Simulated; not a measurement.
# ClHO₃W (SMILES [O]=[W](=[O])([OH])[Cl]): what the fields show

Input file:

```
crystal:
  periodic: [false, false, false]
  atoms:
    - {symbol: O, position_ang: [-0.496063, -1.862103, -0.422873]}
    - {symbol: W, position_ang: [0.172094, -0.312388, -0.231225]}
    - {symbol: O, position_ang: [1.611933, -0.473146, 0.653825]}
    - {symbol: O, position_ang: [-1.042638, 0.746642, 0.720188]}
    - {symbol: Cl, position_ang: [0.642696, 0.565669, -2.266377]}
    - {symbol: H, position_ang: [-0.845821, 1.271325, 1.500161]}
basis:
  gaussian: {orbitals: def2-TZVPP}
hamiltonian: {xc: pbe0, dispersion: d4}
output: {orbitals: {seedname: orbitals}}
```

Launched as:

```sh
dft run in.yaml --threads 4 --pin off --events-out ev --progress --plain --max-ram 10444MiB
```

Geometry: PBE0-D4/def2-TZVP; core potentials replace the inner electrons of W.

The calculation used RKS PBE0-D4/def2-TZVPP.

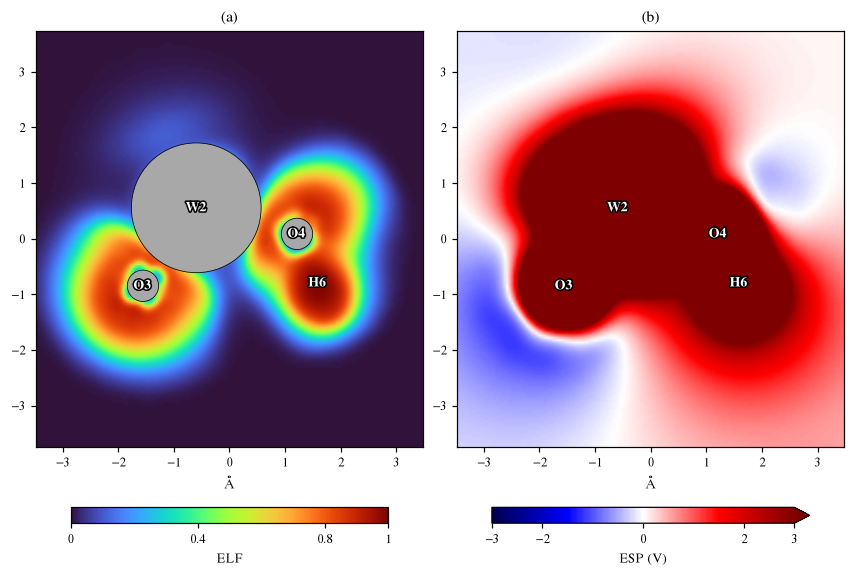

Figure 1. (a) electron localisation function; (b) molecular electrostatic potential on the plane of atoms O3, W2 and O4. Grey discs cover the atomic cores in the ELF map.

> What do the fields say about this system?

- The section cuts through W, O and H sites.
- W–O (1.70 Å): the ELF peaks at about 0.80 in the valence shell of O, 0.5 Å from its nucleus, and drops to about 0.35 between the two atoms.
- O–H (0.96 Å): the ELF climbs to about 1 towards the hydrogen, as it does in any bond to H; a covalent bond by its length.
- W–O (1.87 Å): the ELF peaks at about 0.85 in the valence shell of O, 0.6 Å from its nucleus, and drops to about 0.25 between the two atoms.
- In this plane, outside the dense part of the molecule, the potential is most negative (−1.2 V) near O3.

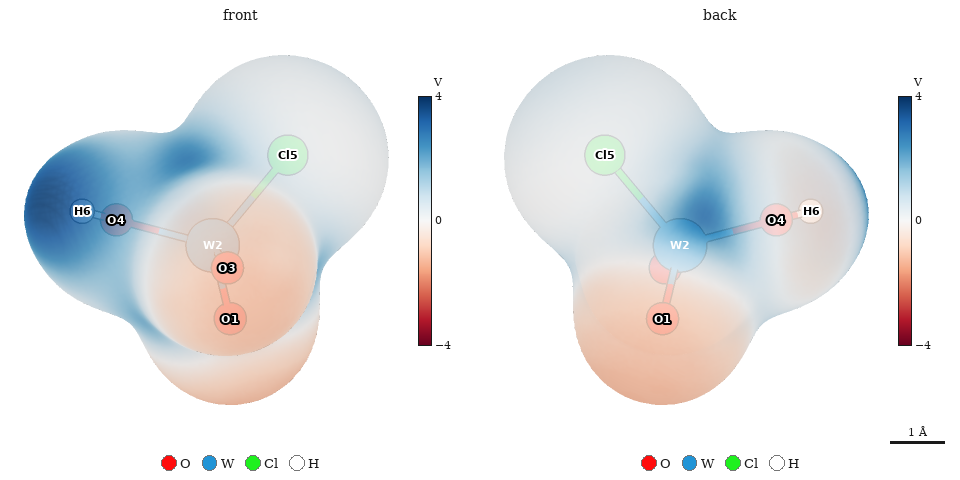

Figure 2. The molecular electrostatic potential painted on the density surface at 0.002 e/bohr³, seen from the front and from behind; red is negative and blue positive.

> Describe the electrostatic potential map.

The most negative region (about −1.2 V, or −28 kcal/mol for a unit charge) lies over O1, the most positive (about +3.6 V, or +83 kcal/mol for a unit charge) over H6. O1 is a likely acceptor of a hydrogen bond.

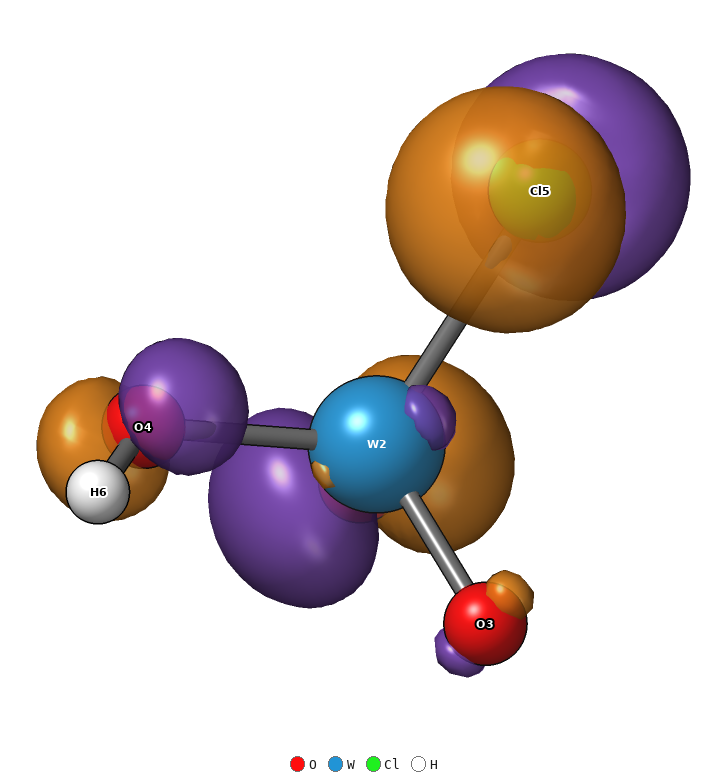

Figure 3. The HOMO−1 at ±0.15 Å⁻³ᐟ² (orange and purple are the two phases), seen at a tilt.

> What is the character of this orbital?

Its weight (Hirshfeld) is mainly on Cl5 (about 45 %), O1 (about 35 %), O4 (about 10 %) and W2 (about 10 %); largely a combination of lone pairs on Cl5, O1 and O4. Its energy is −9.85 eV.

Run time: the PBE0-D4/def2-TZVPP single point behind this (6 atoms in its input) took 1.8 s of wall time on 4 threads of Arm Neoverse V2. The host was shared, and the program was a development build.
